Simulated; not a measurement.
# PbTe(001) slab, 2 layers: phonon inputs changed

Aim: a phonon run on PbTe(001) slab, 2 layers at the usual settings, then tests of other inputs against it.

Main program and level: unnamed code; DFT LDA, scalar-relativistic, plane waves, PAW; PAW set soft_1.

In doubt: the program warns that the response may not be converged on this k-mesh (step 2), which bears on dielectric and field responses.

## 1. Starting point

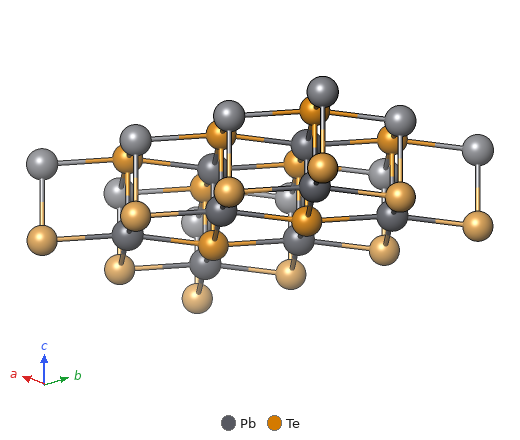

The starting structure, seen from a free direction (lead dark grey, tellurium orange). 1×2×1 cells are drawn. Some periodic images of atoms are drawn too.

The cell holds 4 atoms: 2 Pb and 2 Te. Its edges and angles: a = 4.509 Å, b = 4.509 Å, c = 30.260 Å, α = 90.0°, β = 90.0°, γ = 90.0°. Vacuum lies along c.

## 2. Zone-centre response

The cell comes from relaxations at this level that are not shown. The zone centre comes first: it holds the modes that light can see, as far as symmetry allows. The response to a homogeneous field gives the Born charges and the dielectric tensor.

The input, input.yaml:

```yaml
crystal:
  lattice:
    - [3.1883516062, 3.1883516062, 0.0]
    - [-3.1883516062, 3.1883516062, 0.0]
    - [0.0, 0.0, 30.25999444]
  atoms:
    - { symbol: Pb, position: [0.0, 0.0, 0.2243523221] }
    - { symbol: Pb, position: [0.5, 0.5, 0.3119993957] }
    - { symbol: Te, position: [0.5, 0.5, 0.2138542847] }
    - { symbol: Te, position: [0.0, 0.0, 0.3224974331] }
  periodic: [true, true, false]
kpoints:
  mp_grid: { grid: [8, 8, 1] }
hamiltonian:
  xc: lda
  pseudopotentials: { kind: paw, paw: { folder: soft_1 }, xc_functional: pbe }
scf:
  occupations: { method: fixed }
output:
  eigenvalues: true
phonons:
  method: dfpt
  dielectric: true
```

On the command line:

```
> dft run input.yaml --threads 4 --pin off --max-ram 16384MiB --backend cpu --events-out ev --progress --plain --runs-dir out
```

Numbers of over 12 decimals in the logs are rounded to 6 here.

Output:

```text
Warning: phonons.dielectric: true without phonons.rigid_motions: the static dielectric tensor ε⁰ will be withheld (ε∞, Z* and the rows of modes are given); for a crystal or a slab, whose only rigid motions are the translations, set phonons.rigid_motions: translations
Warning: crystal.symmetry: narrowed to the stabiliser of the run's FFT grids — unitary ops 16 → 8. A phonons.method: dfpt run fills in the rows of the dynamical matrix that it does not solve by its symmetry operations, which is exact only for operations that map its FFT grids onto themselves: filled in by any other, the frequencies could depend on the order in which like atoms are typed, or, by more than the grids' own error, on where the crystal sits among the grids' points. Excluded: 8 operations. The run can therefore solve more perturbations, solve them on more k-points, or both, and cost more. [rest of the remark cut]
Engine: dft, aarch64-unknown-linux-gnu
Pseudopotentials: kind: paw
Pseudopotential: Pb, paw, valence charge 14, recommended cutoff 420 eV (normal), soft_1/Pb.paw
Pseudopotential: Te, paw, valence charge 16, recommended cutoff 420 eV (normal), soft_1/Te.paw
Functional definition: SPW92
  exchange = slater_x
  correlation = pw_c
Crystal: 4 atoms, lattice volume = 615.221 Å³
Basis set: ecut = 420 eV, 12077 PW (Γ), exchange–correlation on 64×64×432 points (8 copies of the dense FFT grid, shifted against one another)
Bands: 36, of which v1, the nominal top of the filled ones, is band 30 counted from 1 (29 counted from 0)
Symmetry: 16 space group operations
k-points: 21 of 64 (irreducible under 2 space group operations, time reversal used)
Non-local potential: Pb, projectors of the file, l = 0: 2, l = 1: 2, l = 2: 2, l = 3: 1
Non-local potential: Te, projectors of the file, l = 0: 2, l = 1: 2, l = 2: 2, l = 3: 1
PAW form: soft (Blöchl's): semilocal exchange-correlation on the pseudo side does not see the compensation charge
PAW frozen core: Pb, regenerated for the run's functional, and the local potential with it (the file was generated under x = pbe(κ = 0.804, μ = 0.219515), c = pbe(β = 0.066725))
PAW frozen core: Te, regenerated for the run's functional, and the local potential with it (the file was generated under x = pbe(κ = 0.804, μ = 0.219515), c = pbe(β = 0.066725))
PAW one-centre angular grid: Pb, 590 points (default); XC on 64 Gauss nodes
PAW one-centre angular grid: Te, 590 points (default); XC on 64 Gauss nodes
Initial density: superposition of atomic densities (neutral atoms: chi_scale 0, normalization atom)
Initial wavefunctions: pseudopotential atomic-orbital guess
Functional: x = slater, c = lda
iter 1 solved again at ethr=1.85e-3 eV; its pass at ethr=3.10e-3 eV (dr2=1.11e0 eV) is discarded
SCF iter   1: F=—  HF=-36863.982607 eV  |F-HF|=—  |Δ(HF+E_count)|=         —  Δρ=8.37e-3  dr2=1.12e0  ethr=1.85e-3  ⟨swp⟩=1.4  Hψ=4483  notcnv=0  defer=68
preconditioner: auto → Resta (q_TF=auto, 1.851 Å⁻¹)  ε∞=1.5  [insulator: Δε(μ)=1.491 eV  Ē_g=13.682 eV  n_scr=60 (ndim 8)  ℏωp=9.5 eV  f_vac=0.742  ε∞_Penn≈1.5  vacuum switching on, ρ_ref=1.4e-2 e/Å³]
SCF iter   2: F=—  HF=-36863.640331 eV  |F-HF|=—  |Δ(HF+E_count)|=   3.42e-1  Δρ=2.93e-3  dr2=5.82e-2  ethr=1.85e-3  ⟨swp⟩=3.9  Hψ=1218  notcnv=0  defer=79
SCF iter   3: F=—  HF=-36863.627489 eV  |F-HF|=—  |Δ(HF+E_count)|=   1.28e-2  Δρ=1.32e-3  dr2=1.21e-2  ethr=9.70e-5  ⟨swp⟩=3.9  Hψ=1895  notcnv=0  defer=84
SCF iter   4: F=—  HF=-36863.625852 eV  |F-HF|=—  |Δ(HF+E_count)|=   1.64e-3  Δρ=4.28e-4  dr2=2.11e-3  ethr=2.02e-5  ⟨swp⟩=4.1  Hψ=1707  notcnv=0  defer=84
SCF iter   5: F=—  HF=-36863.625401 eV  |F-HF|=—  |Δ(HF+E_count)|=   4.51e-4  Δρ=1.48e-4  dr2=1.73e-4  ethr=3.52e-6  ⟨swp⟩=3.7  Hψ=1612  notcnv=0  defer=84
SCF iter   6: F=—  HF=-36863.625382 eV  |F-HF|=—  |Δ(HF+E_count)|=   1.89e-5  Δρ=5.01e-5  dr2=2.21e-5  ethr=2.88e-7  ⟨swp⟩=3.5  Hψ=1552  notcnv=0  defer=83
SCF iter   7: F=—  HF=-36863.625377 eV  |F-HF|=—  |Δ(HF+E_count)|=   5.22e-6  Δρ=1.56e-5  dr2=1.97e-6  ethr=3.69e-8  ⟨swp⟩=3.0  Hψ=1206  notcnv=0  defer=83
SCF iter   8: F=—  HF=-36863.625505 eV  |F-HF|=—  |Δ(HF+E_count)|=   1.28e-4  Δρ=3.22e-6  dr2=6.58e-8  ethr=3.29e-9  ⟨swp⟩=3.5  Hψ=1645  notcnv=0  defer=82
SCF iter   9: F=—  HF=-36863.625505 eV  |F-HF|=—  |Δ(HF+E_count)|=   1.75e-9  Δρ=9.49e-7  dr2=4.78e-9  ethr=1.10e-10  ⟨swp⟩=3.2  Hψ=1650  notcnv=0  defer=82
SCF iter  10: F=—  HF=-36863.625505 eV  |F-HF|=—  |Δ(HF+E_count)|=   1.08e-9  Δρ=2.60e-7  dr2=5.26e-10  ethr=7.97e-12  ⟨swp⟩=2.6  Hψ=1394  notcnv=0  defer=82
SCF iter  11: F=-36863.625505 eV  HF=-36863.625505 eV  |F-HF|=1.46e-11  |Δ(HF+E_count)|=  1.16e-10  Δρ=5.44e-8  dr2=2.11e-11  ethr=1.00e-12  ⟨swp⟩=32.8  Hψ=8062  notcnv=0
SCF 1 converged in 11 iterations: F = -36863.625505 eV  dr2 = 2.11e-11
  greatest PAW one-centre occupation: 0.999 electrons in one spin orbital (limit 2), on the Te atom at site 3 (counted from 0), in its partial waves of l = 2
DFPT response loops at Γ: preconditioner auto → none (the input reference at scf.mixing.eps_inf says where Resta's filter doesn't serve); β = 0.50; Broyden in place of MSR1
── the response to a field inside a basis, on 16×16×1 k-points: an SCF that follows is theirs, and a resumed run solves both again ──
Bands: 31, of which v1, the nominal top of the filled ones, is band 30 counted from 1 (29 counted from 0)
k-points: 36
Initial density: handed on by an earlier stage of this run
Initial wavefunctions: pseudopotential atomic-orbital guess (no wavefunctions were taken with the density)
Eigensolver: Dense (36 Hₖ)
SCF iter   1: F=—  HF=-36863.571908 eV  |F-HF|=—  |Δ(HF+E_count)|=         —  Δρ=5.69e-5  dr2=1.77e-5  ethr=1.00e-1
preconditioner: auto → Resta (q_TF=auto, 1.851 Å⁻¹)  ε∞=1.6  [insulator: Δε(μ)=1.270 eV  Ē_g=12.586 eV  n_scr=60 (ndim 8)  ℏωp=9.5 eV  f_vac=0.753  ε∞_Penn≈1.6  vacuum switching on, ρ_ref=1.1e-2 e/Å³]
SCF iter   2: F=—  HF=-36863.571908 eV  |F-HF|=—  |Δ(HF+E_count)|=   2.78e-7  Δρ=2.57e-5  dr2=2.71e-6  ethr=2.95e-8
SCF iter   3: F=—  HF=-36863.571909 eV  |F-HF|=—  |Δ(HF+E_count)|=   6.54e-7  Δρ=1.26e-5  dr2=7.31e-7  ethr=4.51e-9
SCF iter   4: F=-36863.571909 eV  HF=-36863.571909 eV  |F-HF|=1.73e-8  |Δ(HF+E_count)|=   2.11e-7  Δρ=2.37e-6  dr2=4.46e-8  ethr=1.22e-9
SCF 1 converged in 4 iterations: F = -36863.571909 eV  dr2 = 4.46e-8
DFPT response loops at Γ: mixed as the last ones told, above
WARN: field response: inside a basis, on 16×16×1 points, no mesh in reach settles it: take ε∞, Z* and everything formed from them with what they may err, as stated (eps_inf_uncertainty, zstar_uncertainty_e), and compare with field_mesh: kpoints on a denser kpoints.mp_grid
SCF converged after 11 iterations
Free energy (F): -36863.625505 eV
Harris-Foulkes:  -36863.625505 eV  (|F-HF|=1.46e-11)
Internal energy: -36863.625505 eV  (E = F + TS)
E sigma→0 (E₀):  -36863.625505 eV
Fermi energy:    -4.656780 eV
--- Per-component energies (eV) ---
  E_band       = -1430.337328
  E_kinetic    = 933.742921
  E_local      = -97360.153356  (includes V_loc(G=0)·N_el)
  E_nonlocal   = 762.491572
  E_hartree    = 48027.850355
  E_xc         = -653.341328
  E_vxc        = -483.425039  (∫ρ·V_xc dr)
  E_paw        = -29215.145511  (= ΣΔE_a)
  E_vpaw       = -1338.694160  (= ΣTr[D̂ρ^β])
  E_aug_tail   = 0.000131  (compensation charges beyond the density's cutoff)
  E_ewald      = 40639.727675
  E_core_change = 1.202036  (= ΣΔE_core)
  E_smearing   = -0.000000  (= −TS)
  E_closure    = 0.000000  (closes the sum)
  Σ components = -36863.625505   (vs F -36863.625505, Δ=0.00e0)
--- Band table (eV; the first three rows and the last of 21) ---
  k-point 0: bands = [... 26 lower, -7.2838, -6.2240, -6.2240, -5.5418, -2.8125, -1.0782 (-1.0782°), -0.7329 (-0.7339°), -0.2669, ... 2 higher]
  k-point 1: bands = [... 26 lower, -7.0692, -6.1070, -5.9101, -5.5692, -2.9192, -1.0516 (-1.0516°), -0.8902 (-0.8902°), -0.8668 (-0.8668°), ... 2 higher]
  k-point 2: bands = [... 26 lower, -6.5623, -5.7890, -5.7086, -5.2649, -3.0948, -2.3019, -2.0413, -1.2848, ... 2 higher]
  k-point 20: bands = [... 26 lower, -7.8392, -7.8392, -6.2844, -6.2844, -1.6602, -1.6602, -0.9069, -0.9069, ... 2 higher]
  ° read free of the cell's end (the report's vacuum.weakly_bound_levels)
--- Phonons (Γ-DFPT): 8 representative perturbations + reference, on 21 of 64 k-points (Σ response iterations 29) ---
  ASR residual: 3.977e-4 → 0.000e0 eV/Å²; symmetrization residual: 2.137e-4 eV/Å²
  The last average, over the group as it would stand without the narrowing to the FFT grids, took up to 1.110e-4 eV/Å² of the zone centre's force constants
  ASR residual per site (eV/Å²): 3.98e-4 2.96e-4 3.49e-4 2.91e-4
  Γ frequencies (cm⁻¹): 0.00 0.00 0.00 34.36 34.36 45.17 51.41 51.41 79.71 79.71 114.15 133.34
  ε∞ (high-frequency dielectric tensor):
        7.466206    -0.000000     0.000000
       -0.000000     7.466206     0.000000
        0.000000     0.000000     1.196184
  α∞ (the layer's polarisability for a field applied outside it; Å, Gaussian; ε∞ is over the cell's 30.260 Å):
       15.570714    -0.000000     0.000000
       -0.000000    15.570714     0.000000
        0.000000     0.000000     0.472413
  ε⁰ (static dielectric tensor): not given — the deck does not say what the cell's rigid motions are, and on a molecule in a box or a wire the rigid rotations would enter the sum over the modes at Γ. For a crystal or a slab, whose only rigid motions are the translations, set phonons.rigid_motions: translations.
  Born effective charges Z* (e; rows j = field, columns β = displacement):
    site 0:
         5.86296    0.00000    0.00000
         0.00000    5.86296   -0.00000
         0.00000   -0.00000    0.17211
    site 1:
         5.86296   -0.00000   -0.00000
         0.00000    5.86296    0.00000
         0.00000   -0.00000    0.17211
    site 2:
        -5.86296    0.00000   -0.00000
        -0.00000   -5.86296   -0.00000
         0.00000    0.00000   -0.17211
    site 3:
        -5.86296    0.00000    0.00000
        -0.00000   -5.86296    0.00000
        -0.00000    0.00000   -0.17211
  Z* charge neutrality: 2.295e-2 e pre-enforcement
  solved inside a basis spanned on kpoints, on 16×16×1 k-points transformed towards the longest dipole, which do not settle them: ε∞ is read to err by 1.5e-1, Z* by 3.7e-1 e (field_mesh: kpoints solves on kpoints); Z* is corrected for what the basis lacks
  optical modes at Γ without the LO–TO term, one row a degenerate level:
      ω (cm⁻¹)  modes    IR ((D/Å)²/amu)
         34.36      2             0.0000
         45.17      1             0.0000
         51.41      2            40.1699
         79.71      2             0.0000
        114.15      1             0.0000
        133.34      1             0.0173
```

The job ended after 3.9 min (4 threads of Arm Neoverse V1, shared host; peak memory 2.6 GiB; 15 min of CPU time).

The column dr2 measures how far the density is from self-consistency, as an energy; F and HF (Harris–Foulkes) agree once it is small.

This step gave:

* gap on the k-mesh: 1.297 eV
* sum-rule residual before enforcement: 3.98e-4 eV/Å²
* miss of the charge sum rule: 0.02295 e
* estimated error of the dielectric tensor: 0.1503
* estimated error of the Born charges: 0.3664 e
* point group: 4/mmm
* area per atom: 5.083 Å²
* highest optical mode at the zone centre (no LO-TO term): 133.3 cm⁻¹
* lowest optical zone-centre mode: 34.36 cm⁻¹
* largest Born charge (third of the trace): 3.966 e

Without the LO-TO term. Patterns of degenerate modes are one choice out of their space. The modes at Γ (shares of kinetic energy by element, %):

```
mode  frequency (cm⁻¹)  symmetry  Pb %  Te %
   1               0.0  acoustic    62    38
   2               0.0  acoustic    62    38
   3               0.0  acoustic    62    38
   4              34.4        Eg    83    17
   5              34.4        Eg    83    17
   6              45.2       A1g    60    40
   7              51.4        Eu    38    62
   8              51.4        Eu    38    62
   9              79.7        Eg    17    83
  10              79.7        Eg    17    83
  11             114.2       A1g    40    60
  12             133.3       A2u    38    62
```

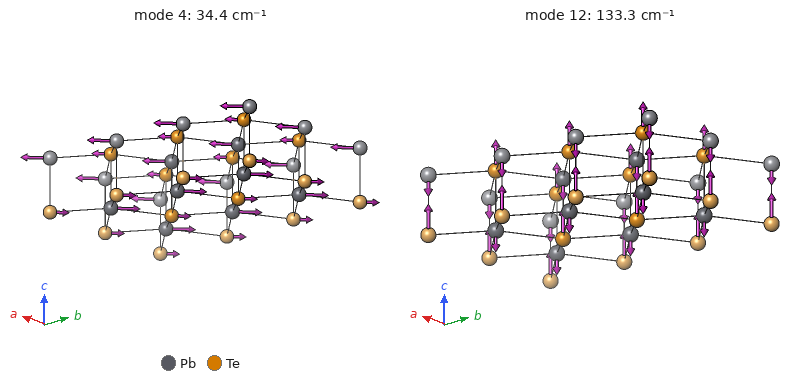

Displacement patterns of modes 4 and 12 at Γ; arrows are exaggerated. 1×2×1 cells are drawn. Some periodic images of atoms are drawn too.

Before it was imposed, the acoustic sum rule was missed by 4.0e-4 eV/Å² and the charge sum rule by 0.023 e. Small misses are needed for a sound result but don't prove that mesh and cutoff are converged. The lowest optical mode is real, 34.4 cm⁻¹.

## 3. Response at finite wavevector

Stability and thermal properties need the whole zone. Linear response on a 4×4×1 q mesh gives force constants as far as a supercell of that size would.

input.yaml, as its differences from that of step 2:

```diff
@@ -22,2 +22,7 @@
   method: dfpt
-  dielectric: true
+  dielectric: false
+  qmesh: [4, 4, 1]
+  temperatures: { t_max: 1000, t_step: 50 }
+  qpath:
+    path: [[0.0, 0.0, 0.0], [0.0, 0.5, 0.0], [0.5, 0.5, 0.0], [0.0, 0.0, 0.0]]
+    npoints: 10
```

Output:

```text
[...]
Crystal: 4 atoms, lattice volume = 615.221 Å³
Basis set: ecut = 420 eV, 12077 PW (Γ), exchange–correlation on 64×64×432 points (8 copies of the dense FFT grid, shifted against one another)
Bands: 36, of which v1, the nominal top of the filled ones, is band 30 counted from 1 (29 counted from 0)
Symmetry: 16 space group operations
k-points: 15 of 64 (irreducible under 8 space group operations)
[...]
SCF iter  12: F=-36863.625505 eV  HF=-36863.625505 eV  |F-HF|=5.09e-11  |Δ(HF+E_count)|=  6.55e-11  Δρ=1.28e-8  dr2=8.79e-13  ethr=1.00e-12  ⟨swp⟩=31.5  Hψ=5266  notcnv=0
SCF 1 converged in 12 iterations: F = -36863.625505 eV  dr2 = 8.79e-13
[...]
NSCF: frozen V_eff on 15 k-points
[...]
DFPT response loops at q = (0, 0, 0) (fractional): preconditioner auto → none (the input reference at scf.mixing.eps_inf says where Resta's filter doesn't serve); β = 0.50; Broyden in place of MSR1
[...]
SCF converged after 12 iterations
Free energy (F): -36863.625505 eV
[...]
Internal energy: -36863.625505 eV  (E = F + TS)
E sigma→0 (E₀):  -36863.625505 eV
Fermi energy:    -4.656776 eV
[...]
--- Band table (eV; the first three rows and the last of 15) ---
  k-point 0: bands = [... 26 lower, -7.2838, -6.2240, -6.2240, -5.5418, -2.8125, -1.0782 (-1.0782°), -0.7329 (-0.7339°), -0.2669, ... 2 higher]
  k-point 1: bands = [... 26 lower, -7.0692, -6.1070, -5.9101, -5.5692, -2.9192, -1.0516 (-1.0516°), -0.8902 (-0.8902°), -0.8668 (-0.8668°), ... 2 higher]
  k-point 2: bands = [... 26 lower, -6.5623, -5.7890, -5.7085, -5.2649, -3.0948, -2.3019, -2.0413, -1.2848, ... 2 higher]
  k-point 14: bands = [... 26 lower, -7.8392, -7.8392, -6.2844, -6.2844, -1.6602, -1.6602, -0.9069, -0.9069, ... 2 higher]
  ° read free of the cell's end (the report's vacuum.weakly_bound_levels)
--- Phonons (Γ-DFPT): 8 representative perturbations + reference (Σ response iterations 29) ---
  ASR residual: 3.400e-4 → 0.000e0 eV/Å²; symmetrization residual: 2.102e-4 eV/Å²
[...]
ASR residual per site (eV/Å²): 3.40e-4 2.09e-4 1.84e-4 1.24e-4
[...]
--- Phonons (arbitrary-q DFPT): 6 irreducible q on the 4×4×1 mesh ---
  q = [0.0000, 0.0000, 0.0000] (star 1, of the zone-centre solve; hermiticity 8.37e-5, symmetrization 3.26e-12, taken by the last average 2.20e-5): -0.00 0.00 0.00 34.36 34.36 45.17 51.41 51.41 79.71 79.71 114.15 133.34
  q = [0.0000, 0.2500, 0.0000] (star 4, 8 solved perturbations in 416 linear systems a pass and spin channel, the states on 64 of 64 k-point pairs; hermiticity 5.05e-5, symmetrization 2.40e-10, taken by the last average 2.65e-5): 15.09 37.96 38.34 46.82 52.99 59.26 88.19 90.53 92.89 115.44 119.18 130.13
[...]
q = [0.2500, 0.2500, 0.0000] (star 4, 12 solved perturbations on 36 of 64 k-point pairs; hermiticity 6.14e-5, symmetrization 1.03e-9, taken by the last average 2.61e-5): 19.94 23.90 38.69 41.50 65.56 70.52 71.95 81.46 100.16 102.21 118.65 126.73
[...]
sum rule: each row above includes the acoustic sum rule's correction from the zone centre's row sums; it moved no ω² by more than (0.67 cm⁻¹)²
  mesh force constants: q→R imaginary residual 1.23e-18; ASR residual 3.400e-4 → 0.000e0 eV/Å²; symmetrization residual 8.882e-16 eV/Å²
  interpolated dispersion: 31 rows × 12 modes
  density of states and harmonic sums: on the 16×16×1 q-mesh, interpolated from the force constants of a 4×4×1 supercell (no non-analytic term)
  largest difference from the sums on the solved wave vectors: F 6.43e-2 eV, S 7.94e-5 and C_V 1.51e-5 eV/K
  zero-point energy: 0.054020 eV/cell   skipped modes (ω ≤ 0): 3   left out of the sums: 9.77e-4 of the cell's modes: C_V's classical limit lies that fraction below 3 k_B per atom; for a crystal, a wire or a layer, F and S can be off by more, and a phonons.interpolated_qmesh denser along its periods is the remedy for the sampling
```

Elapsed: 22 min, on 4 threads; peak memory 3.5 GiB; 86 min of CPU time.

This step gave:

```
sum-rule residual before enforcement                    : 3.40e-4 eV/Å²
lowest frequency on the path                            : 0 cm⁻¹
highest frequency on the path or at a solved wavevector : 133.3 cm⁻¹
mean frequency                                          : 72.7 cm⁻¹
lowest mode on the q mesh (acoustic modes at Γ apart)   : 15.09 cm⁻¹
zero-point energy per atom                              : 13.5 meV
heat capacity at 300 K                                  : 24.61 J/(mol atoms K)
vibrational entropy at 300 K                            : 55.02 J/(mol atoms K)
```

Frequencies (cm⁻¹) solved at each irreducible wavevector; negative means imaginary. Frequencies by wavevector, by row:

```
q in reciprocal lattice units  star  mode 1  mode 2  mode 3  mode 4  mode 10  mode 11  mode 12
                        0 0 0     1       0       0       0    34.4     79.7    114.2    133.3
                     0 0.25 0     4    15.1      38    38.3    46.8    115.4    119.2    130.1
                     0 -0.5 0     2    30.7    30.7    56.6    56.6      106    124.4    124.4
                  0.25 0.25 0     4    19.9    23.9    38.7    41.5    102.2    118.7    126.7
                  0.25 -0.5 0     4    28.6    28.6    45.9    45.9     97.7    122.8    122.8
                  -0.5 -0.5 0     1    27.8    27.8    30.5    30.5     83.7    120.2    120.2
```

Symmetry leaves 6 wavevectors to solve. The lowest mode among them, the acoustic zeros apart, lies at q = (0, 0.25, 0) and is real, 15.1 cm⁻¹.

(Part 1 of 2 ends here.)

[Logs are printed without paths, hosts, clocks, repeated set-up lines and the standing remarks that a program may print on its own settings, such as how far it seeks lower states.]

[Hosts, paths, dates, database ids (printed as entryN), source tags and the programs' standing remarks are cut or masked in the printed files.]
